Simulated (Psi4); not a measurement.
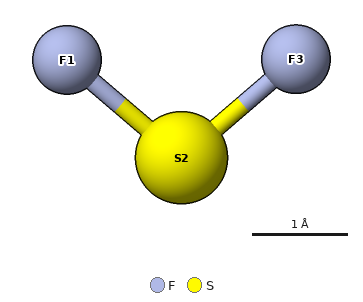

Fig. 1: The structure as given in the input (ball-and-stick view, seen on its broad side; atoms are numbered from 1 in the order of the input).

## Geometry relaxation of SF₂ (part 1 of 3)

- system: SF₂ (sulfur difluoride), SMILES FSF
- method: HF/cc-pV(D+d)Z, RHF (Psi4 1.11)

The geometry comes from this level: PBE0-D4/def2-TZVP.

Input file (run.py):
```python
import psi4

psi4.set_memory(1600000000)
psi4.set_num_threads(1)
psi4.core.set_output_file('run.log', False)

m = psi4.geometry("""
F      0.440140     1.116450     0.365400
S     -0.601990     0.126530    -0.315250
F      0.161840    -1.242970    -0.050150
units angstrom
symmetry c1
""")

psi4.set_options({
    'basis': 'cc-pV(D+d)Z',
    'reference': 'rhf',
    'puream': True,
    'scf_type': 'pk',
    'g_convergence': 'gau_tight',
    'geom_maxiter': 50,
})

E, wfn = psi4.optimize('hf', molecule=m, return_wfn=True)
print(f'total energy {E:.8f} hartree = {E * 27.211386:.5f} eV')
print(m.to_string(dtype='xyz', units='Angstrom'))
```

Hardware: 1 thread of Intel Xeon (Sapphire Rapids), 16 GiB of memory available, shared host.

Launch command:
```bash
python run.py
```

Output:
```
gradient() will perform analytic gradient computation.

   => Loading Basis Set <=

    Name: CC-PV(D+D)Z
    Role: ORBITAL
    Keyword: BASIS

         ---------------------------------------------------------
                                   SCF
                              RHF Reference
                        1 Threads,   1525 MiB Core
         ---------------------------------------------------------

  ==> Geometry <==

    Molecular point group: c1
    Full point group: Cs

    Geometry (in Angstrom), charge = 0, multiplicity = 1:

       Center              X                  Y                   Z               Mass
    ------------   -----------------  -----------------  -----------------  -----------------
         F            0.687493677557     1.098210592864    -0.000000000000    18.998403162730
         S           -0.553444899360     0.103558686858     0.000000000000    31.972071174400
         F            0.243888795058    -1.272487645446     0.000000000000    18.998403162730

  Running in c1 symmetry.

  Rotational constants: A =      0.90318  B =      0.30508  C =      0.22805 [cm^-1]
  Rotational constants: A =  27076.60465  B =   9146.00370  C =   6836.68951 [MHz]
  Nuclear repulsion =  113.601141047721853

  Charge       = 0
  Multiplicity = 1
  Electrons    = 34
  Nalpha       = 17
  Nbeta        = 17

  ==> Algorithm <==

  SCF Algorithm Type is PK.
  DIIS enabled.
  MOM disabled.
  Fractional occupation disabled.
  Guess Type is SAD.
  Energy threshold   = 1.00e-08
  Density threshold  = 1.00e-08
  Integral threshold = 1.00e-12

  ==> Primary Basis <==

  Basis Set: CC-PV(D+D)Z
    Blend: CC-PV(D+D)Z
    Number of shells: 21
    Number of basis functions: 51
    Number of Cartesian functions: 55
    Spherical Harmonics?: true
    Max angular momentum: 2

  ==> Integral Setup <==

  Using in-core PK algorithm.
   Calculation information:
      Number of atoms:                   3
      Number of AO shells:              21
      Number of primitives:             95
      Number of atomic orbitals:        55
      Number of basis functions:        51

      Integral cutoff                 1.00e-12
      Number of threads:                 1

  Performing in-core PK
  Using 1759602 doubles for integral storage.
  We computed 26596 shell quartets total.
  Whereas there are 26796 unique shell quartets.

  ==> DiskJK: Disk-Based J/K Matrices <==

    J tasked:                  Yes
    K tasked:                  Yes
    wK tasked:                  No
    Memory [MiB]:             1144
    Schwarz Cutoff:          1E-12

  Minimum eigenvalue in the overlap matrix is 3.7701452636E-02.
  Reciprocal condition number of the overlap matrix is 1.3427165663E-02.
    Using symmetric orthogonalization.

  ==> Pre-Iterations <==

  SCF Guess: Superposition of Atomic Densities via on-the-fly atomic UHF (no occupation information).

   -------------------------
    Irrep   Nso     Nmo
   -------------------------
     A         51      51
   -------------------------
    Total      51      51
   -------------------------

  ==> Iterations <==

                        Total Energy        Delta E     RMS |[F,P]|

   @RHF iter SAD:  -595.88447820750253   -5.95884e+02   0.00000e+00
   @RHF iter   1:  -596.29419175844384   -4.09714e-01   6.75397e-03 ADIIS/DIIS
   @RHF iter   2:  -596.33230936490020   -3.81176e-02   3.30230e-03 ADIIS/DIIS
   @RHF iter   3:  -596.34140633987988   -9.09697e-03   7.03333e-04 ADIIS/DIIS
   @RHF iter   4:  -596.34194688267360   -5.40543e-04   1.49557e-04 ADIIS/DIIS
   @RHF iter   5:  -596.34199366116434   -4.67785e-05   2.72952e-05 DIIS
   @RHF iter   6:  -596.34199633596904   -2.67480e-06   7.67545e-06 DIIS
   @RHF iter   7:  -596.34199657906709   -2.43098e-07   1.83513e-06 DIIS
   @RHF iter   8:  -596.34199659204432   -1.29772e-08   3.54921e-07 DIIS
   @RHF iter   9:  -596.34199659252886   -4.84533e-10   6.43225e-08 DIIS
   @RHF iter  10:  -596.34199659254364   -1.47793e-11   1.11891e-08 DIIS
   @RHF iter  11:  -596.34199659254318    4.54747e-13   2.03255e-09 DIIS
  Energy and wave function converged.

  ==> Post-Iterations <==

    Orbital Energies [Eh]
    ---------------------

    Doubly Occupied:

       1A    -92.114103     2A    -26.346001     3A    -26.345994
       4A     -9.104054     5A     -6.786333     6A     -6.783983
       7A     -6.778488     8A     -1.672857     9A     -1.630282
      10A     -0.985995    11A     -0.766272    12A     -0.745488
      13A     -0.743377    14A     -0.698009    15A     -0.661147
      16A     -0.597614    17A     -0.395508

    Virtual:

      18A      0.106782    19A      0.161128    20A      0.610697
      21A      0.625400    22A      0.627944    23A      0.653274
      24A      0.718529    25A      0.733294    26A      0.752873
      27A      0.873586    28A      1.001387    29A      1.434552
      30A      1.487622    31A      1.521800    32A      1.532113
      33A      1.545349    34A      1.622501    35A      2.332653
      36A      2.553724    37A      3.907527    38A      3.925089
      39A      3.933676    40A      3.935306    41A      3.935706
      42A      3.937955    43A      3.950096    44A      3.963535
      45A      4.166742    46A      4.212123    47A      4.857451
      48A      4.863343    49A      4.934540    50A      4.944534
      51A      5.191900

    Final Occupation by Irrep:
              A
    DOCC [    17 ]
    NA   [    17 ]
    NB   [    17 ]

  @RHF Final Energy:  -596.34199659254318

   => Energetics <=

    Nuclear Repulsion Energy =            113.6011410477218533
    One-Electron Energy =               -1053.5752604481144772
    Two-Electron Energy =                 343.6321228078494414
    Total Energy =                       -596.3419965925431825

Computation Completed

Properties will be evaluated at   0.000000,   0.000000,   0.000000 [a0]

Properties computed using the SCF density matrix

 Multipole Moments:

 ------------------------------------------------------------------------------------
     Multipole            Electronic (a.u.)      Nuclear  (a.u.)        Total (a.u.)
 ------------------------------------------------------------------------------------

 L = 1.  Multiply by 2.5417464519 to convert [e a0] to [Debye]
 Dipole X            :          0.2158036           -0.8932284           -0.6774249
 Dipole Y            :         -0.0403882            0.1671378            0.1267496
 Dipole Z            :          0.0000000            0.0000000            0.0000000
 Magnitude           :                                                    0.6891806

 ------------------------------------------------------------------------------------

	total time  =          2 seconds =       0.03 minutes

         ------------------------------------------------------------
                                   SCF GRAD
         ------------------------------------------------------------

  ==> Geometry <==

    Molecular point group: c1
    Full point group: Cs

    Geometry (in Angstrom), charge = 0, multiplicity = 1:

       Center              X                  Y                   Z               Mass
    ------------   -----------------  -----------------  -----------------  -----------------
         F            0.687493677557     1.098210592864    -0.000000000000    18.998403162730
         S           -0.553444899360     0.103558686858     0.000000000000    31.972071174400
         F            0.243888795058    -1.272487645446     0.000000000000    18.998403162730

  Nuclear repulsion =  113.601141047721853

  ==> Basis Set <==

  Basis Set: CC-PV(D+D)Z
    Blend: CC-PV(D+D)Z
    Number of shells: 21
    Number of basis functions: 51
    Number of Cartesian functions: 55
    Spherical Harmonics?: true
    Max angular momentum: 2

  ==> DirectJKGrad: Integral-Direct SCF Gradients <==

    Gradient:                    1
    J tasked:                  Yes
    K tasked:                  Yes
    wK tasked:                  No
    Integrals threads:           1
    Schwarz Cutoff:          1E-12

  -Total Gradient:
     Atom            X                  Y                   Z
    ------   -----------------  -----------------  -----------------
       1       -0.001843988774     0.000302529845    -0.000000000015
       2        0.003674300446    -0.000690130433     0.000000000010
       3       -0.001830311670     0.000387600586     0.000000000004

	total time  =          2 seconds =       0.03 minutes

    			-----------------------------------------

    			 OPTKING 3.0: for geometry optimizations

    			        with contributions from

    			-----------------------------------------

	                            ===> Fragment 1 <==

	 Z (Atomic Numbers)          Masses                          Geom
	       9.000000            18.998403          1.29917476  2.07531725 -0.00000000
	      16.000000            31.972071         -1.04585929  0.19569756  0.00000000
	       9.000000            18.998403          0.46088303 -2.40465315  0.00000000

	 - Coordinate -           - BOHR/RAD -       - ANG/DEG -
	 R(1,2)           =         3.005354           1.590365
	 R(2,3)           =         3.005345           1.590360
	 B(1,2,3)         =         1.721307          98.623651

	        --- Internal Coordinate Step in ANG or DEG, aJ/ANG or AJ/DEG ---
	-------------------------------------------------------------------------------
	           Coordinate      Previous         Force          Change          New
	           ----------      --------        ------          ------        ------
	               R(1,2)       1.59037        0.01030        0.00124       1.59161
	               R(2,3)       1.59036        0.01032        0.00125       1.59161
	             B(1,2,3)      98.62365       -0.00032       -0.95665      97.66700
	-------------------------------------------------------------------------------

	                                 ==> Convergence Check <==

	Measures of convergence in internal coordinates in au.

	Criteria marked as inactive (o), active & met (*), and active & unmet ( ).

	----------------------------------------------------------------------------------------------~
	   Step    Total Energy     Delta E     Max Force     RMS Force      Max Disp      RMS Disp   ~
	----------------------------------------------------------------------------------------------~
	  Convergence Criteria              o    1.50e-05 *    1.00e-05 *    6.00e-05 *    4.00e-05 *~
	----------------------------------------------------------------------------------------------~
	     1    -596.34199659   -5.96e+02 o    4.18e-03      2.62e-03      1.67e-02      9.83e-03    ~
	----------------------------------------------------------------------------------------------

Next Geometry in Ang
	Fragment 1 (Ang)

	    F   0.6896213387   1.0899176392  -0.0000000000
	    S  -0.5605556186   0.1048904278   0.0000000000
	    F   0.2488718532  -1.2655264327   0.0000000000

    Structure for next step:
    Molecular point group: c1
    Full point group: Cs

    Geometry (in Angstrom), charge = 0, multiplicity = 1:

    F            0.690939812163     1.089670707111    -0.000000000000
    S           -0.559237145087     0.104643495618     0.000000000000
    F            0.250190326668    -1.265773364855     0.000000000000

gradient() will perform analytic gradient computation.

  ==> Geometry <==

    Molecular point group: c1
    Full point group: Cs

    Geometry (in Angstrom), charge = 0, multiplicity = 1:

       Center              X                  Y                   Z               Mass
    ------------   -----------------  -----------------  -----------------  -----------------
         F            0.690939812163     1.089670707111    -0.000000000000    18.998403162730
         S           -0.559237145087     0.104643495618     0.000000000000    31.972071174400
         F            0.250190326668    -1.265773364855     0.000000000000    18.998403162730

  Running in c1 symmetry.

  Rotational constants: A =      0.88457  B =      0.30904  C =      0.22903 [cm^-1]
  Rotational constants: A =  26518.60572  B =   9264.85022  C =   6866.04755 [MHz]
  Nuclear repulsion =  113.641204035515187

  Charge       = 0
  Multiplicity = 1
  Electrons    = 34
  Nalpha       = 17
  Nbeta        = 17

  ==> Algorithm <==

  SCF Algorithm Type is PK.
  DIIS enabled.
  MOM disabled.
  Fractional occupation disabled.
  Guess Type is READ.
  Energy threshold   = 1.00e-08
  Density threshold  = 1.00e-08
  Integral threshold = 1.00e-12

   => Loading Basis Set <=

    Name: CC-PV(D+D)Z
    Role: ORBITAL
    Keyword: BASIS

  Reading orbitals from file scr/output.180.npy, no projection.

  ==> Integral Setup <==

  Using in-core PK algorithm.
   Calculation information:
      Number of atoms:                   3
      Number of AO shells:              21
      Number of primitives:             95
      Number of atomic orbitals:        55
      Number of basis functions:        51

      Integral cutoff                 1.00e-12
      Number of threads:                 1

  Performing in-core PK
  Using 1759602 doubles for integral storage.
  We computed 26597 shell quartets total.
  Whereas there are 26796 unique shell quartets.

  ==> DiskJK: Disk-Based J/K Matrices <==

    J tasked:                  Yes
    K tasked:                  Yes
    wK tasked:                  No
    Memory [MiB]:             1144
    Schwarz Cutoff:          1E-12

  Minimum eigenvalue in the overlap matrix is 3.7500668052E-02.
  Reciprocal condition number of the overlap matrix is 1.3330973233E-02.
    Using symmetric orthogonalization.

  ==> Pre-Iterations <==

  SCF Guess: Orbitals guess was supplied from a previous computation.

   -------------------------------------------------------
    Irrep   Nso     Nmo     Nalpha   Nbeta   Ndocc  Nsocc
   -------------------------------------------------------
     A         51      51      17      17      17       0
   -------------------------------------------------------
    Total      51      51      17      17      17       0
   -------------------------------------------------------

  ==> Iterations <==

                        Total Energy        Delta E     RMS |[F,P]|
```

Run time: the Psi4 run behind this (3 atoms in its input) needed 20 s of wall time on one thread of Intel Xeon Platinum 8488C (Sapphire Rapids). The machine was shared, so the time is rough.
